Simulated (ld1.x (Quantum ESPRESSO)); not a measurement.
**Iodine: generating and testing a TM potential**

Task: generate the file, and judge it by its errors in other configurations, its logarithmic derivatives, its ghosts and its cutoff.

The numbers are computed with ld1.x (Quantum ESPRESSO) 7.5 (PBE, scalar-relativistic, spin-unpolarised reference atom).

### 1 Settings

Typed settings, in words:

```
element                 : iodine (I, Z = 53)
type                    : norm-conserving Troullier–Martins (Kleinman–Bylander form)
frozen core             : [Kr] 4d10
valence charge          : 7
reference configuration : 5s2 5p3 (charge +2)
partial waves           : 5p (bound): rc 1.75 bohr; 5d channel at -0.1 Ry: rc 1.60 bohr; 5s (bound): rc 1.70 bohr
local potential         : the s channel
core correction         : a·sin(br)/r model core inside 1.45 bohr
```

### 2 Generation

I.in

```
 &input
   title='I', zed=53., rel=1, dft='PBE', iswitch=3,
   config='[Kr] 4d10 5s2 5p3 5d-2',
   nld=3, rlderiv=1.90, eminld=-5.0, emaxld=5.0, deld=0.02
 /
 &inputp
   pseudotype=2, tm=.true., lloc=0,
   nlcc=.true., rcore=1.45,
   file_pseudopw='I.UPF', file_wfcaegen='ae.wfc', file_wfcncgen='nc.wfc', file_beta='beta', file_chi='chi'
 /
3
5P  2  1   3.00   0.00  1.75  1.75  0.0
5D  3  2  -2.00  -0.10  1.60  1.60  0.0
5S  1  0   2.00   0.00  1.70  1.70  0.0
 &test
   configts(1)='5s2 5p3'
 /
```

The run is started by

```bash
$ ld1.x < I.in > I.out
```

Output in I.out (without the banner and most projector matrices):

```text
     Program LD1 v.7.5
     --------------------------- All-electron run ----------------------------

     I
     scalar relativistic calculation

     atomic number is 53.00
     dft =PBE   lsd =0 sic =0 latt =0  beta=0.20 tr2=1.0E-14
     Exchange-correlation= PBE
                           (   1   4   3   4   0   0   0)
     mesh =1247 r(mesh) =  99.95380 a.u. xmin = -7.00 dx = 0.01250
     1 Ry =  13.60569312 eV, c = 137.03599908

     n l     nl                  e(Ry)          e(Ha)          e(eV)
     1 0     1S 1( 2.00)     -2425.8833     -1212.9417    -33005.8239
     2 0     2S 1( 2.00)      -376.0847      -188.0423     -5116.8928
     2 1     2P 1( 6.00)      -337.6962      -168.8481     -4594.5914
     3 0     3S 1( 2.00)       -77.1099       -38.5550     -1049.1343
     3 1     3P 1( 6.00)       -64.6713       -32.3356      -879.8978
     4 0     4S 1( 2.00)       -14.7730        -7.3865      -200.9965
     4 1     4P 1( 6.00)       -10.8744        -5.4372      -147.9537
     3 2     3D 1(10.00)       -46.0481       -23.0241      -626.5169
     4 2     4D 1(10.00)        -5.1880        -2.5940       -70.5861
     5 0     5S 1( 2.00)        -2.6462        -1.3231       -36.0033
     5 1     5P 1( 3.00)        -1.7993        -0.8996       -24.4807

     final scf error:  2.7E-15 reached in  20 iterations

     Etot =  -14230.523651 Ry,   -7115.261826 Ha, -193616.137782 eV

     Ekin =   14937.717311 Ry,    7468.858656 Ha,  203237.997696 eV
     Encl =  -34357.963221 Ry,  -17178.981610 Ha, -467463.903909 eV
     Eh   =    5550.491892 Ry,    2775.245946 Ha,   75518.289359 eV
     Exc  =    -360.769634 Ry,    -180.384817 Ha,   -4908.520928 eV

     normalization and overlap integrals

     s(1S/1S) =  1.000000  <r> =   0.0272  <r2> =    0.0010  r(max) =   0.0175
     s(2S/2S) =  1.000000  <r> =   0.1172  <r2> =    0.0162  r(max) =   0.0995
     s(2P/2P) =  1.000000  <r> =   0.1025  <r2> =    0.0128  r(max) =   0.0794
     s(3S/3S) =  1.000000  <r> =   0.3141  <r2> =    0.1127  r(max) =   0.2843
     s(3P/3P) =  1.000000  <r> =   0.3121  <r2> =    0.1130  r(max) =   0.2807
     s(4S/4S) =  1.000000  <r> =   0.7398  <r2> =    0.6182  r(max) =   0.6820
     s(4P/4P) =  1.000000  <r> =   0.7916  <r2> =    0.7138  r(max) =   0.7169
     s(3D/3D) =  1.000000  <r> =   0.2886  <r2> =    0.0986  r(max) =   0.2327
     s(4D/4D) =  1.000000  <r> =   0.9183  <r2> =    0.9863  r(max) =   0.7825
     s(5S/5S) =  1.000000  <r> =   1.8752  <r2> =    3.9510  r(max) =   1.6773
     s(5P/5P) =  1.000000  <r> =   2.2080  <r2> =    5.5081  r(max) =   1.9246

     ------------------------ End of All-electron run ------------------------

     --------------------- Generating NC pseudopotential ---------------------

      Generating local pot.: lloc=0, matching radius rcloc =   1.7000

      Computing core charge for nlcc:

       r > 1.46 : true rho core
       r < 1.46 : rho core = a sin(br)/r    a=   6.11  b=   1.86

      Integrated core pseudo-charge :   6.04

      Wfc   5P  rcut= 1.741  Using Troullier-Martins method

      Wfc   5D  rcut= 1.616  Using Troullier-Martins method

     ------------------- End of pseudopotential generation -------------------

     [... the all-electron block is printed once more ...]


     Computing logarithmic derivative in   1.88887
     Computing logarithmic derivative in   1.88887
     Computing the partial wave expansion
       no projector for channel:   0
     R is outside the sphere for l=    1 j= 0.00
     R is outside the sphere for l=    2 j= 0.00

     ---------------------- Testing the pseudopotential ----------------------

     I
     scalar relativistic calculation

     atomic number is 53.00   valence charge is  7.00
     dft =PBE   lsd =0 sic =0 latt =0  beta=0.20 tr2=1.0E-14
     mesh =1247 r(mesh) =  99.95380 xmin = -7.00 dx = 0.01250

     n l     nl             e AE (Ry)        e PS (Ry)    De AE-PS (Ry)
     1 0     5S   1( 2.00)       -2.64620       -2.64621        0.00001
     2 1     5P   1( 3.00)       -1.79929       -1.79929       -0.00000

     eps = 7.3E-15  iter =  9

     Etot =  -14230.523651 Ry,   -7115.261826 Ha, -193616.137782 eV
     Etotps =   -28.088585 Ry,     -14.044292 Ha,    -382.164661 eV

     Ekin =       5.225343 Ry,       2.612671 Ha,      71.094411 eV
     Encl =     -33.079317 Ry,     -16.539658 Ha,    -450.067032 eV
     Ehrt =      10.795003 Ry,       5.397501 Ha,     146.873497 eV
     Ecxc =     -11.365839 Ry,      -5.682919 Ha,    -154.640117 eV
     (Ecc =      -7.250951 Ry,      -3.625475 Ha,     -98.654212 eV)
     Epseu=       0.336225 Ry,       0.168113 Ha,       4.574581 eV

     ---------------------- End of pseudopotential test ----------------------
```

Run time: 1.4 s. Hardware: 1 thread of Neoverse-V1, shared host. (Generation and the later configuration tests together.)

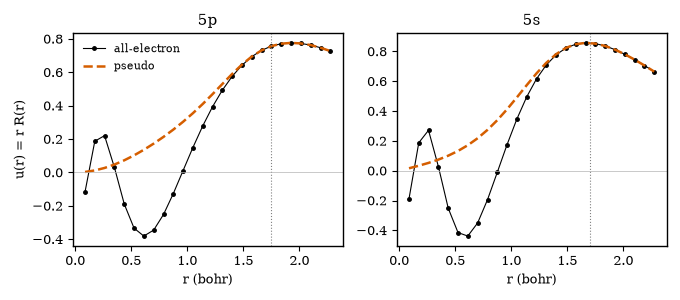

All-electron and pseudo partial waves (5p, 5s), with the matching radii dotted. The curves join 26 sampled radii, too few to resolve the innermost nodes.

### 3 Transferability test

I.test.in

```
 &input
   title='I', zed=53., rel=1, dft='PBE', iswitch=2,
   config='[Kr] 4d10 5s2 5p3 5d-2'
 /
 &test
   file_pseudo='I.UPF', nconf=8,
   configts(1)='5s2 5p3',
   configts(2)='5s2 5p5',
   configts(3)='5s2 5p4',
   configts(4)='5s2 5p2',
   configts(5)='5s1 5p5',
   configts(6)='5s2 5p4.5',
   configts(7)='5s2 5p5.3',
   configts(8)='5s1 5p6'
 /
```

The run is started by

```bash
$ ld1.x < I.test.in > I.test.out
```

I.test.out, the pseudopotential blocks:

```text
     ---------------------- Testing the pseudopotential ----------------------

     I
     scalar relativistic calculation

     atomic number is 53.00   valence charge is  7.00
     dft =PBE   lsd =0 sic =0 latt =0  beta=0.20 tr2=1.0E-14
     mesh =1247 r(mesh) =  99.95380 xmin = -7.00 dx = 0.01250

     n l     nl             e AE (Ry)        e PS (Ry)    De AE-PS (Ry)
     1 0     5S   1( 2.00)       -2.64620       -2.64621        0.00001
     2 1     5P   1( 3.00)       -1.79929       -1.79929       -0.00000

     eps = 7.2E-15  iter =  9

     Etot =  -14230.523651 Ry,   -7115.261826 Ha, -193616.137782 eV
     Etotps =   -28.088585 Ry,     -14.044292 Ha,    -382.164661 eV

     Ekin =       5.225343 Ry,       2.612671 Ha,      71.094411 eV
     Encl =     -33.079317 Ry,     -16.539658 Ha,    -450.067032 eV
     Ehrt =      10.795003 Ry,       5.397501 Ha,     146.873497 eV
     Ecxc =     -11.365839 Ry,      -5.682919 Ha,    -154.640117 eV
     (Ecc =      -7.250951 Ry,      -3.625475 Ha,     -98.654212 eV)
     Epseu=       0.336225 Ry,       0.168113 Ha,       4.574581 eV

     ---------------------- End of pseudopotential test ----------------------

     ---------------------- Testing the pseudopotential ----------------------

     I
     [...]
     n l     nl             e AE (Ry)        e PS (Ry)    De AE-PS (Ry)
     1 0     5S   1( 2.00)       -1.27940       -1.27880       -0.00060
     2 1     5P   1( 5.00)       -0.52079       -0.52090        0.00011

     eps = 3.9E-15  iter = 14

     Etot =  -14232.800439 Ry,   -7116.400219 Ha, -193647.115053 eV
     Etotps =   -30.365762 Ry,     -15.182881 Ha,    -413.147244 eV
     dEtot_ae =      -2.276787 Ry
     dEtot_ps =      -2.277178 Ry,   Delta E=       0.000390 Ry

     [...]
     ---------------------- End of pseudopotential test ----------------------

     ---------------------- Testing the pseudopotential ----------------------

     I
     [...]
     n l     nl             e AE (Ry)        e PS (Ry)    De AE-PS (Ry)
     1 0     5S   1( 2.00)       -1.92933       -1.92862       -0.00070
     2 1     5P   1( 4.00)       -1.12812       -1.12792       -0.00020

     eps = 7.4E-15  iter = 13

     Etot =  -14231.982320 Ry,   -7115.991160 Ha, -193635.983973 eV
     Etotps =   -29.547477 Ry,     -14.773738 Ha,    -402.013900 eV
     dEtot_ae =      -1.458668 Ry
     dEtot_ps =      -1.458892 Ry,   Delta E=       0.000224 Ry

     [...]
     ---------------------- End of pseudopotential test ----------------------

     ---------------------- Testing the pseudopotential ----------------------

     I
     [...]
     n l     nl             e AE (Ry)        e PS (Ry)    De AE-PS (Ry)
     1 0     5S   1( 2.00)       -3.41498       -3.41738        0.00240
     2 1     5P   1( 2.00)       -2.52054       -2.52206        0.00152

     eps = 3.9E-15  iter =  9

     Etot =  -14228.368071 Ry,   -7114.184035 Ha, -193586.809613 eV
     Etotps =   -25.931802 Ry,     -12.965901 Ha,    -352.820138 eV
     dEtot_ae =       2.155581 Ry
     dEtot_ps =       2.156783 Ry,   Delta E=      -0.001202 Ry

     [...]
     ---------------------- End of pseudopotential test ----------------------

     ---------------------- Testing the pseudopotential ----------------------

     I
     [...]
     n l     nl             e AE (Ry)        e PS (Ry)    De AE-PS (Ry)
     1 0     5S   1( 1.00)       -1.98438       -1.98521        0.00083
     2 1     5P   1( 5.00)       -1.17158       -1.17175        0.00017

     eps = 3.8E-15  iter = 11

     Etot =  -14231.175313 Ry,   -7115.587657 Ha, -193625.004094 eV
     Etotps =   -28.740344 Ry,     -14.370172 Ha,    -391.032303 eV
     dEtot_ae =      -0.651662 Ry
     dEtot_ps =      -0.651760 Ry,   Delta E=       0.000098 Ry

     [...]
     ---------------------- End of pseudopotential test ----------------------

     ---------------------- Testing the pseudopotential ----------------------

     I
     [...]
     n l     nl             e AE (Ry)        e PS (Ry)    De AE-PS (Ry)
     1 0     5S   1( 2.00)       -1.59469       -1.59398       -0.00071
     2 1     5P   1( 4.50)       -0.81530       -0.81523       -0.00007

     eps = 1.5E-15  iter = 11

     Etot =  -14232.467336 Ry,   -7116.233668 Ha, -193642.582957 eV
     Etotps =   -30.032557 Ry,     -15.016279 Ha,    -408.613756 eV
     dEtot_ae =      -1.943685 Ry
     dEtot_ps =      -1.943973 Ry,   Delta E=       0.000288 Ry

     [...]
     ---------------------- End of pseudopotential test ----------------------

     ---------------------- Testing the pseudopotential ----------------------

     I
     [...]
     n l     nl             e AE (Ry)        e PS (Ry)    De AE-PS (Ry)
     1 0     5S   1( 2.00)       -1.10122       -1.10070       -0.00052
     2 1     5P   1( 5.30)       -0.35438       -0.35458        0.00020

     eps = 3.4E-15  iter = 18

     Etot =  -14232.931472 Ry,   -7116.465736 Ha, -193648.897846 eV
     Etotps =   -30.496874 Ry,     -15.248437 Ha,    -414.931106 eV
     dEtot_ae =      -2.407820 Ry
     dEtot_ps =      -2.408289 Ry,   Delta E=       0.000469 Ry

     [...]
     ---------------------- End of pseudopotential test ----------------------

     ---------------------- Testing the pseudopotential ----------------------

     I
     [...]
     n l     nl             e AE (Ry)        e PS (Ry)    De AE-PS (Ry)
     1 0     5S   1( 1.00)       -1.33222       -1.33283        0.00061
     2 1     5P   1( 6.00)       -0.55997       -0.56016        0.00019

     eps = 6.4E-15  iter = 14

     Etot =  -14232.034993 Ry,   -7116.017496 Ha, -193636.700626 eV
     Etotps =   -29.600407 Ry,     -14.800203 Ha,    -402.734048 eV
     dEtot_ae =      -1.511341 Ry
     dEtot_ps =      -1.511822 Ry,   Delta E=       0.000481 Ry

     [...]
     ---------------------- End of pseudopotential test ----------------------
```

Energies count from the reference configuration 5s2 5p3; the error is all-electron less pseudo.

```tsv
valence configuration	charge	ΔE all-electron (eV)	error AE − PS (meV)
5s2 5p5	0	-30.977	+5.3
5s2 5p4	+1	-19.846	+3.0
5s2 5p2	+3	29.328	-16
5s1 5p5	+1	-8.866	+1.3
5s2 5p4.5	+0.5	-26.445	+3.9
5s2 5p5.3	-0.3	-32.760	+6.4
5s1 5p6	0	-20.563	+6.5
```

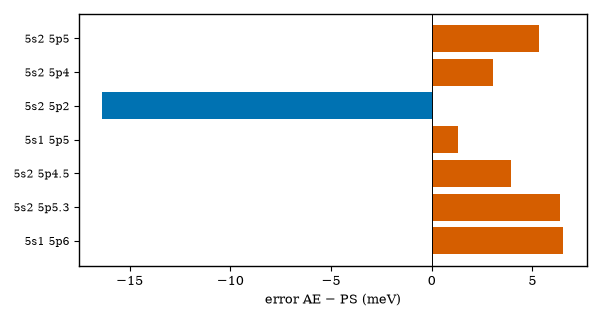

Error of the potential in each test configuration.

### 4 Logarithmic derivatives

Taken from the files of the generation run. The phase is arctan(r·u′/u) with u = r·R, unwrapped, with energies in Ry. A pole is an energy at which the radial function vanishes at the test radius. The pseudo phase is shifted by a multiple of π to meet the all-electron one at the reference energy. Levels narrower than the energy grid can be missing from the poles. The last column is the largest difference on the grid between −1 and +1 Ry.

| channel | radius (bohr) | reference (Ry) | poles AE | poles PS | window around the reference with phases within 0.05 rad (Ry) | largest difference near zero (rad) |
| --- | --- | --- | --- | --- | --- | --- |
| s | 1.89 | -2.65 | 1.45 | 1.13 | below 3.4 | 0.016 |
| p | 1.89 | -1.80 | 3.60 | 3.09 | the whole range | 0.016 |
| d | 1.89 | -0.10 | -4.93 | none | -3.9 to 1.3 | 0.031 |

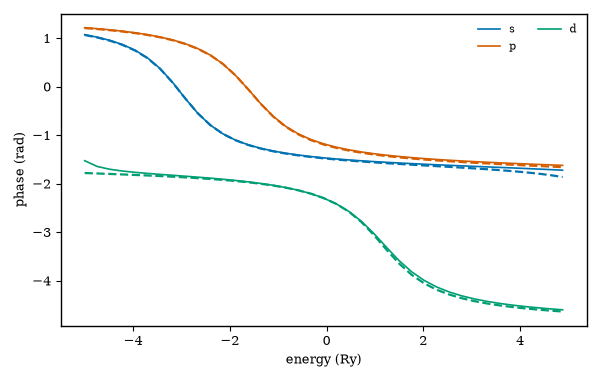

Phases by channel: all-electron solid, pseudo dashed.

### 5 Plane-wave convergence, by spherical Bessel functions

A separate test, outside the generator: the pseudo-atom's Hamiltonian at the reference potential is diagonalised in spherical Bessel functions j_l(qr) that vanish at 20 bohr, with q² up to the cutoff.

All-electron valence levels (Ry): 5p -1.7993, 5s -2.6462. The lowest levels of each channel (Ry) by cutoff; the last column sums, over occupied levels, occupation times the distance from the level at 400 Ry. A positive value at high cutoff is not a bound level.

```tsv
cutoff (Ry)	p #1	d #1	s #1	f #1	Σ f·Δε (mRy)
8	-1.7689	-0.9819	-2.5458	-0.3315	292.1
15	-1.7924	-0.9877	-2.6296	-0.3328	53.7
25	-1.7944	-1.0206	-2.6357	-0.3329	35.7
35	-1.7982	-1.0686	-2.6446	-0.3330	6.3
45	-1.7987	-1.1509	-2.6456	-0.3330	3.0
60	-1.7990	-1.6721	-2.6460	-0.3330	1.4
70	-1.7992	-2.7035	-2.6462	-0.3330	0.4
90	-1.7992	-5.0876	-2.6462	-0.3330	0.2
400	-1.7993	-7.5733	-2.6462	-0.3330	0.0
```

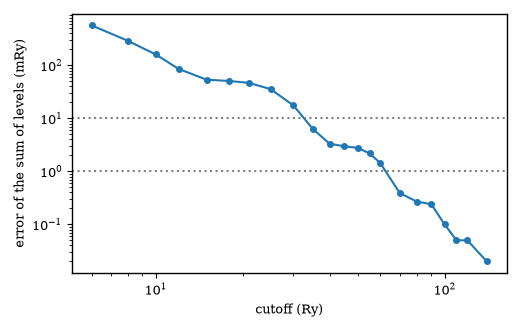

Occupation-weighted error of the valence levels against the cutoff; the dotted lines mark 10 and 1 mRy.

The sum stays within 10 mRy from 35 Ry and within 1 mRy from 70 Ry. The sum leaves out empty levels, which can need more. Ghost test: ghost state, bound below the all-electron valence or empty levels of the same l: d at -103.0 eV.

### 6 Summary of results

| quantity | value |
| --- | --- |
| cutoffs for 10 and 1 mRy, occupied levels | 35 Ry and 70 Ry |
| bound ghosts | d at -103.04 eV |
| largest test error (AE − PS) | -16 meV, for 5s2 5p2 |
| largest phase difference near zero energy, channels read | 0.031 rad |

What this shows: A bound ghost (d) makes it unfit for use: electrons can fall into a state that the atom doesn't have. By total energies transferability is good: the largest error is 16 meV on 29.3 eV, for 5s2 5p2. Atomic tests can pass in spite of a ghost, since they solve only for the levels asked. It counts as soft on the atom at that tolerance, with 35 Ry needed at the looser tolerance. Of the channels read, d scatters worst near zero energy, by up to 0.03 rad.
